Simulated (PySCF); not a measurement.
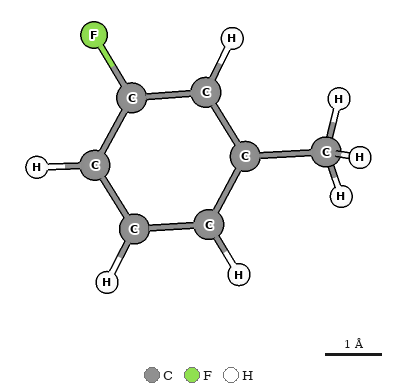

Starting structure of C$_{7}$H$_{7}$F. A ball-and-stick model, seen at a tilt.

The start comes from GFN2-xTB.

Computed with PySCF 2.14.0, density-fitted response routines, PBE0-D3(BJ)/def2-SVP geometry optimisation, gas phase.

```xyz
15

C     2.2181   -0.1139   -0.0862
C     0.7227   -0.0459   -0.0435
C    -0.0443   -1.2050   -0.0734
C    -1.4254   -1.1470   -0.0136
C    -2.0730    0.0728    0.0769
C    -1.3014    1.2189    0.1092
F    -1.9142    2.4202    0.1999
C     0.0781    1.1804    0.0516
H     2.5507   -0.9829   -0.6487
H     2.6142   -0.1961    0.9264
H     2.6352    0.7822   -0.5388
H     0.4483   -2.1637   -0.1451
H    -2.0037   -2.0585   -0.0378
H    -3.1478    0.1440    0.1209
H     0.6380    2.1023    0.0804
```

Question: What does the optimiser find from here?

Answer: After 4 geometry steps the energy has fallen by 4.05 kJ/mol. The largest force component goes from 0.9 to 0.0073 eV/Å. H14 moves most after the best rigid fit: 0.031 Å. By element the largest moves are H 0.031 Å, C 0.016 Å, F 0.005 Å. Some distances before and after: C6–F7 1.352 → 1.334 Å, C3–H12 1.080 → 1.093 Å, C1–H10 1.090 → 1.103 Å, C2–C3 1.390 → 1.401 Å. The run took roughly 40 core-seconds on a shared host.

The structure at the end:

```xyz
15

C     2.2278   -0.1129   -0.0819
C     0.7284   -0.0473   -0.0463
C    -0.0453   -1.2145   -0.0785
C    -1.4356   -1.1511   -0.0132
C    -2.0876    0.0764    0.0833
C    -1.3131    1.2291    0.1118
F    -1.9160    2.4156    0.1992
C     0.0737    1.1854    0.0481
H     2.5781   -0.9893   -0.6457
H     2.6401   -0.1932    0.9378
H     2.6615    0.7874   -0.5402
H     0.4504   -2.1852   -0.1578
H    -2.0238   -2.0714   -0.0412
H    -3.1748    0.1552    0.1322
H     0.6319    2.1239    0.0706
```
